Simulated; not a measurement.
Run report: WH$_{6}$BrCl, nudged elastic band (part 1 of 2)

The run: nudged elastic band of WH$_{6}$BrCl. Method and program: RKS PBE0-D4/def2-SVP.

The run did not end well. It belongs to a series of runs on one base structure; here: band between the two ends.

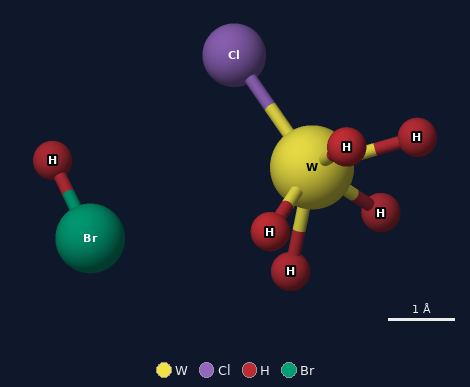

**Figure 1.** The structure as given in the input (ball-and-stick view, seen at a tilt). Sticks mark near contacts. Bond lengths as drawn: Br–H 1.42 Å, Cl–W 2.26 Å and H–W 1.67 to 1.68 Å.

### The input
```yaml
crystal:
  periodic: [false, false, false]
  atoms:
    - { symbol: W, position_ang: [-0.124567, -0.132534, 0.146175] }
    - { symbol: Cl, position_ang: [-0.330497, -0.31111, 2.38694] }
    - { symbol: H, position_ang: [1.375359, 0.087631, -0.566219] }
    - { symbol: H, position_ang: [0.136562, 1.34778, -0.592177] }
    - { symbol: H, position_ang: [-1.459269, 0.574721, -0.571368] }
    - { symbol: H, position_ang: [0.561449, -1.491591, -0.545556] }
    - { symbol: H, position_ang: [-1.192204, -1.18934, -0.591219] }
    - { symbol: Br, position_ang: [2.13284, 2.212954, 1.567568] }
    - { symbol: H, position_ang: [1.846627, 1.970689, 2.942055] }
basis:
  gaussian: { orbitals: def2-SVP }
hamiltonian:
  xc: pbe0
  dispersion: d4
neb:
  order_check: false
  images: 7
  f_tol: 0.05
  max_iterations: 37
  final_atoms:
    - { symbol: W, position_ang: [0.21042748, 0.2084613, -0.35356301] }
    - { symbol: Cl, position_ang: [0.19081847, 0.24293393, 2.7166296] }
    - { symbol: H, position_ang: [1.42131779, -0.61398799, 0.42378856] }
    - { symbol: H, position_ang: [-0.637592, 1.42431777, 0.38772882] }
    - { symbol: H, position_ang: [-1.35715534, -0.10515861, 0.18556891] }
    - { symbol: H, position_ang: [-0.09716202, -1.35254648, 0.20765892] }
    - { symbol: H, position_ang: [0.1811592, 0.14852874, -2.06957856] }
    - { symbol: Br, position_ang: [1.93454478, 1.95680555, 0.030066] }
    - { symbol: H, position_ang: [1.09994165, 1.15984579, 2.64789975] }
  initial_path:
    images:
      - { positions_ang: [[-0.124567, -0.132534, 0.146175], [-0.330497, -0.31111, 2.38694], [1.375359, 0.087631, -0.566219], [0.136562, 1.34778, -0.592177], [-1.459269, 0.574721, -0.571368], [0.561449, -1.491591, -0.545556], [-1.192204, -1.18934, -0.591219], [2.13284, 2.212954, 1.567568], [1.846627, 1.970689, 2.942055]] }
      - { positions_ang: [[-0.09821849, -0.10465259, 0.11734728], [-0.22713271, -0.20294668, 2.48151666], [1.45641894, 0.05697747, -0.43281573], [0.10028926, 1.43498635, -0.45890222], [-1.52893792, 0.42928235, -0.40494246], [0.41363251, -1.55334879, -0.37896547], [-0.91497443, -0.91962834, -0.86481665], [2.07749821, 2.15292179, 1.36609259], [1.66772464, 1.77560844, 2.751685]] }
      - { positions_ang: [[-0.07186998, -0.07677119, 0.08851956], [-0.12376843, -0.09478335, 2.57609333], [1.53747888, 0.02632393, -0.29941246], [0.06401653, 1.52219271, -0.32562744], [-1.59860685, 0.28384369, -0.23851692], [0.26581601, -1.61510658, -0.21237494], [-0.63774486, -0.64991668, -1.1384143], [2.02215641, 2.09288959, 1.16461717], [1.48882227, 1.58052788, 2.561315]] }
      - { positions_ang: [[-0.04552147, -0.04888978, 0.05969184], [-0.02040414, 0.01337997, 2.67066999], [1.61853883, -0.0043296, -0.16600919], [0.02774379, 1.60939906, -0.19235266], [-1.66827577, 0.13840504, -0.07209138], [0.11799952, -1.67686438, -0.04578442], [-0.36051528, -0.38020502, -1.41201194], [1.96681462, 2.03285738, 0.96314176], [1.30991991, 1.38544732, 2.37094501]] }
      - { positions_ang: [[-0.01917296, -0.02100837, 0.03086412], [0.08296015, 0.1215433, 2.76524665], [1.69959877, -0.03498314, -0.03260592], [-0.00852895, 1.69660542, -0.05907788], [-1.73794469, -0.00703361, 0.09433416], [-0.02981697, -1.73862217, 0.12080611], [-0.08328571, -0.11049336, -1.68560959], [1.91147283, 1.97282517, 0.76166634], [1.13101754, 1.19036677, 2.18057501]] }
      - { positions_ang: [[0.03822715, 0.03635904, -0.06524267], [0.10992473, 0.15189096, 2.75309239], [1.63002852, -0.17973435, 0.0814927], [-0.16579471, 1.62853351, 0.0526238], [-1.64274735, -0.03156486, 0.11714285], [-0.04665323, -1.64210325, 0.14251931], [-0.01717449, -0.04573784, -1.78160183], [1.91724082, 1.96882026, 0.57876626], [1.12324857, 1.18273652, 2.29740619]] }
      - { positions_ang: [[0.09562726, 0.09372646, -0.16134945], [0.13688931, 0.18223862, 2.74093813], [1.56045828, -0.32448556, 0.19559132], [-0.32306047, 1.56046159, 0.16432547], [-1.54755002, -0.05609611, 0.13995154], [-0.0634895, -1.54558432, 0.16423252], [0.04893674, 0.01901769, -1.87759407], [1.9230088, 1.96481536, 0.39586617], [1.1154796, 1.17510628, 2.41423738]] }
      - { positions_ang: [[0.15302737, 0.15109388, -0.25745623], [0.16385389, 0.21258627, 2.72878387], [1.49088803, -0.46923678, 0.30968994], [-0.48032624, 1.49238968, 0.27602715], [-1.45235268, -0.08062736, 0.16276022], [-0.08032576, -1.4490654, 0.18594572], [0.11504797, 0.08377322, -1.97358631], [1.92877679, 1.96081045, 0.21296609], [1.10771063, 1.16747604, 2.53106856]] }
      - { positions_ang: [[0.21042748, 0.2084613, -0.35356301], [0.19081847, 0.24293393, 2.7166296], [1.42131779, -0.61398799, 0.42378856], [-0.637592, 1.42431777, 0.38772882], [-1.35715534, -0.10515861, 0.18556891], [-0.09716202, -1.35254648, 0.20765892], [0.1811592, 0.14852874, -2.06957856], [1.93454478, 1.95680555, 0.030066], [1.09994165, 1.15984579, 2.64789975]] }
```

Command:
```bash
dft run input.yaml --threads 2 --pin off --max-ram 3072MiB --backend cpu --events-out ev --progress --plain --runs-dir out
```

### Log
```
Engine: dft, x86_64-unknown-linux-gnu
Functional definition: PBE0
  parameter a = 0.25
  parameter kappa = 0.804
  parameter beta = 0.06672455060314922
  exchange = (1 - a)*pbe_x(kappa = kappa, mu = beta*pi^2/3) + a*exact_x
  correlation = pbe_c(beta = beta)
1188 factors; integrals over basis functions are off by at most 6.0e-4 eV
mean field evaluation 1: about -84465.2964 eV, gradient 1.9e1 eV
mean field evaluation 2: about -84465.5265 eV, gradient 1.8e1 eV
mean field evaluation 4: about -84466.3465 eV, gradient 3.4e0 eV
mean field evaluation 8: about -84466.4123 eV, gradient 1.3e-1 eV
mean field evaluation 16: about -84466.4124 eV, gradient 3.3e-5 eV
mean field -84466.41235472 eV, -3104.0834006452 hartree, gradient 3.3e-5 eV, S^2 0.000000; 0 other end points of the search recorded, 0 dependent functions left out
the calculation of the forces begins
reference -84466.41239719 eV, -3104.0834022059 hartree; 36, 36 occupied and 76, 76 virtual orbitals, 1188 factors
1192 factors; integrals over basis functions are off by at most 6.7e-4 eV
mean field evaluation 32: about -84465.6656 eV, gradient 3.9e-4 eV
mean field -84465.66557392 eV, -3104.0559569571 hartree, gradient 2.2e-5 eV, S^2 0.000000; 0 other end points of the search recorded, 0 dependent functions left out
[... from here on the field's lines of each further geometry are left out, up to the last ...]
NEB iter   1: max|band force component| = 1.467e1 eV/Å  barrier→ = 6.6174 eV  barrier← = 5.8860 eV  Δτ_max = 0.2000 Å  (375 SCF iters)
NEB iter   2: max|band force component| = 5.903e0 eV/Å  barrier→ = 4.3665 eV  barrier← = 3.6351 eV  Δτ_max = 0.2000 Å  (287 SCF iters)
NEB iter   3: max|band force component| = 2.466e0 eV/Å  barrier→ = 3.7858 eV  barrier← = 3.0544 eV  Δτ_max = 0.2000 Å  (280 SCF iters)
NEB iter   4: max|band force component| = 4.075e0 eV/Å  barrier→ = 2.9427 eV  barrier← = 2.2113 eV  Δτ_max = 0.1012 Å  (300 SCF iters)
NEB iter   5: max|band force component| = 1.654e0 eV/Å  barrier→ = 2.1728 eV  barrier← = 1.4414 eV  Δτ_max = 0.1993 Å  (261 SCF iters)
NEB iter   6: max|band force component| = 1.431e0 eV/Å  barrier→ = 1.8720 eV  barrier← = 1.1406 eV  Δτ_max = 0.0994 Å  (264 SCF iters)
NEB iter   7: max|band force component| = 2.242e0 eV/Å  barrier→ = 1.9134 eV  barrier← = 1.1820 eV  Δτ_max = 0.0504 Å  (249 SCF iters)
NEB iter   8: max|band force component| = 5.122e-1 eV/Å  barrier→ = 1.8693 eV  barrier← = 1.1379 eV  Δτ_max = 0.1010 Å  (244 SCF iters)
NEB iter   9: max|band force component| = 6.945e-1 eV/Å  barrier→ = 1.8173 eV  barrier← = 1.0859 eV  Δτ_max = 0.0506 Å  (248 SCF iters)
NEB iter  10: max|band force component| = 8.551e-1 eV/Å  barrier→ = 1.7781 eV  barrier← = 1.0467 eV  CI = image 6  Δτ_max = 0.0503 Å  (254 SCF iters)
NEB iter  11: max|band force component| = 9.018e-1 eV/Å  barrier→ = 1.7934 eV  barrier← = 1.0620 eV  CI = image 6  Δτ_max = 0.1021 Å  (257 SCF iters)
NEB iter  12: max|band force component| = 1.029e0 eV/Å  barrier→ = 1.8573 eV  barrier← = 1.1259 eV  CI = image 6  Δτ_max = 0.2000 Å  (247 SCF iters)
NEB iter  13: max|band force component| = 1.677e0 eV/Å  barrier→ = 2.4146 eV  barrier← = 1.6832 eV  CI = image 6  Δτ_max = 0.1008 Å  (250 SCF iters)
NEB iter  14: max|band force component| = 1.679e0 eV/Å  barrier→ = 2.3531 eV  barrier← = 1.6217 eV  CI = image 6  Δτ_max = 0.1977 Å  (245 SCF iters)
NEB iter  15: max|band force component| = 8.415e-1 eV/Å  barrier→ = 2.3350 eV  barrier← = 1.6036 eV  CI = image 6  Δτ_max = 0.1939 Å  (265 SCF iters)
NEB iter  16: max|band force component| = 9.632e-1 eV/Å  barrier→ = 2.2106 eV  barrier← = 1.4792 eV  CI = image 6  Δτ_max = 0.0988 Å  (250 SCF iters)
NEB iter  17: max|band force component| = 3.868e-1 eV/Å  barrier→ = 2.1660 eV  barrier← = 1.4346 eV  CI = image 6  Δτ_max = 0.1132 Å  (243 SCF iters)
NEB iter  18: max|band force component| = 4.248e-1 eV/Å  barrier→ = 2.1331 eV  barrier← = 1.4016 eV  CI = image 6  Δτ_max = 0.0570 Å  (250 SCF iters)
NEB iter  19: max|band force component| = 2.903e-1 eV/Å  barrier→ = 2.1271 eV  barrier← = 1.3957 eV  CI = image 6  Δτ_max = 0.0570 Å  (249 SCF iters)
NEB iter  20: max|band force component| = 2.452e-1 eV/Å  barrier→ = 2.1224 eV  barrier← = 1.3910 eV  CI = image 6  Δτ_max = 0.0290 Å  (252 SCF iters)
NEB iter  21: max|band force component| = 2.144e-1 eV/Å  barrier→ = 2.1167 eV  barrier← = 1.3853 eV  CI = image 6  Δτ_max = 0.0286 Å  (253 SCF iters)
NEB iter  22: max|band force component| = 1.241e-1 eV/Å  barrier→ = 2.1120 eV  barrier← = 1.3806 eV  CI = image 6  Δτ_max = 0.0572 Å  (237 SCF iters)
NEB iter  23: max|band force component| = 1.035e-1 eV/Å  barrier→ = 2.1101 eV  barrier← = 1.3787 eV  CI = image 6  Δτ_max = 0.0579 Å  (244 SCF iters)
NEB iter  24: max|band force component| = 2.497e-1 eV/Å  barrier→ = 2.1068 eV  barrier← = 1.3754 eV  CI = image 6  Δτ_max = 0.0569 Å  (248 SCF iters)
NEB iter  25: max|band force component| = 2.442e-1 eV/Å  barrier→ = 2.1069 eV  barrier← = 1.3755 eV  CI = image 6  Δτ_max = 0.0570 Å  (252 SCF iters)
NEB iter  26: max|band force component| = 2.822e-1 eV/Å  barrier→ = 2.1065 eV  barrier← = 1.3751 eV  CI = image 6  Δτ_max = 0.1144 Å  (252 SCF iters)
NEB iter  27: max|band force component| = 4.469e-1 eV/Å  barrier→ = 2.1059 eV  barrier← = 1.3745 eV  CI = image 6  Δτ_max = 0.1158 Å  (251 SCF iters)
NEB iter  28: max|band force component| = 3.977e-1 eV/Å  barrier→ = 2.1051 eV  barrier← = 1.3737 eV  CI = image 6  Δτ_max = 0.1136 Å  (249 SCF iters)
NEB iter  29: max|band force component| = 8.173e-1 eV/Å  barrier→ = 2.1043 eV  barrier← = 1.3729 eV  CI = image 6  Δτ_max = 0.0569 Å  (242 SCF iters)
NEB iter  30: max|band force component| = 1.013e0 eV/Å  barrier→ = 2.1030 eV  barrier← = 1.3716 eV  CI = image 6  Δτ_max = 0.1150 Å  (252 SCF iters)
NEB iter  31: max|band force component| = 1.031e0 eV/Å  barrier→ = 2.1001 eV  barrier← = 1.3687 eV  CI = image 6  Δτ_max = 0.1231 Å  (249 SCF iters)
NEB iter  32: max|band force component| = 8.334e-1 eV/Å  barrier→ = 2.0963 eV  barrier← = 1.3649 eV  CI = image 6  Δτ_max = 0.2000 Å  (250 SCF iters)
NEB iter  33: max|band force component| = 1.738e0 eV/Å  barrier→ = 2.0952 eV  barrier← = 1.3638 eV  CI = image 6  Δτ_max = 0.1007 Å  (252 SCF iters)
NEB iter  34: max|band force component| = 4.608e-1 eV/Å  barrier→ = 2.0947 eV  barrier← = 1.3633 eV  CI = image 6  Δτ_max = 0.1957 Å  (249 SCF iters)
NEB iter  35: max|band force component| = 1.967e-1 eV/Å  barrier→ = 2.0916 eV  barrier← = 1.3602 eV  CI = image 6  Δτ_max = 0.1994 Å  (247 SCF iters)
NEB iter  36: max|band force component| = 2.336e-1 eV/Å  barrier→ = 2.0910 eV  barrier← = 1.3596 eV  CI = image 6  Δτ_max = 0.1988 Å  (249 SCF iters)
the calculation of the forces begins
reference -84464.31308823 eV, -3104.0062540247 hartree; 36, 36 occupied and 76, 76 virtual orbitals, 1187 factors
these checks for a lower state are left out or cut short: starts, cluster_reference, orbital_swaps, neighbouring_geometries, increment
1189 factors; integrals over basis functions are off by at most 8.8e-4 eV
mean field evaluation 2080: about -84465.1928 eV, gradient 8.5e-4 eV
mean field -84465.19284716 eV, -3104.0385845690 hartree, gradient 4.4e-5 eV, S^2 0.000000; 0 other end points of the search recorded, 0 dependent functions left out
the calculation of the forces begins
reference -84465.19288753 eV, -3104.0385860528 hartree; 36, 36 occupied and 76, 76 virtual orbitals, 1189 factors
NEB iter  37: max|band force component| = 3.984e-1 eV/Å  barrier→ = 2.0894 eV  barrier← = 1.3580 eV  CI = image 6  Δτ_max = 0.1022 Å  (249 SCF iters)
```

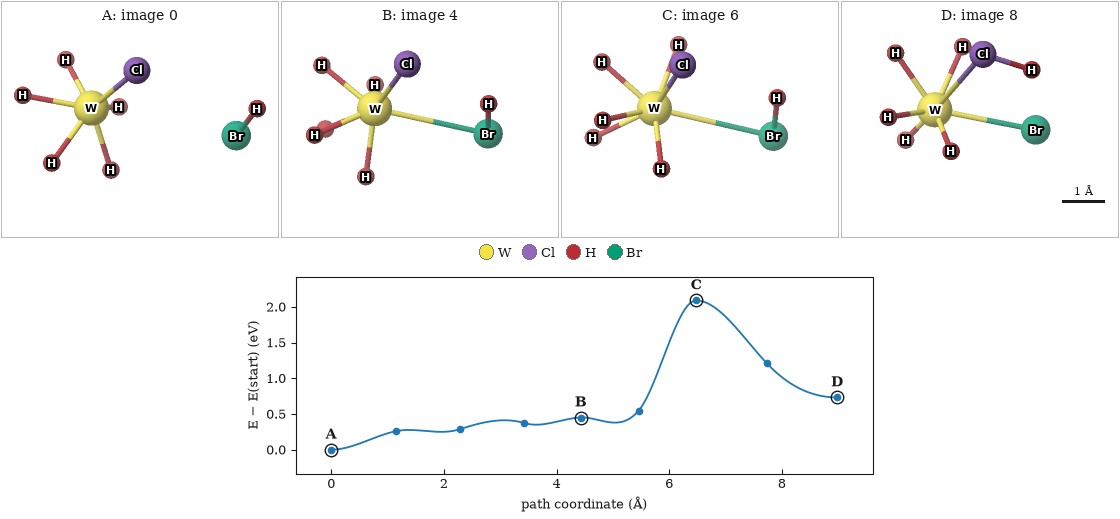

**Figure 2.** Images of the last band (counted from 0; ball-and-stick, seen at a tilt) above the energy along the path; the line is a cubic interpolation that uses the forces. The highest image is number 6, 2.089 eV above the start and 1.358 eV above the end (the climbing image); the end lies 0.731 eV above the start. The path is 8.98 Å long. The band had not converged after 37 iterations.

Timing: the PBE0-D4/def2-SVP path search behind this (9 atoms in its input) lasted 18 min of wall time on 2 threads of AMD EPYC 7R43 (Zen 3), with a peak memory of 0.31 GiB. The host was shared, and the program was a development build.
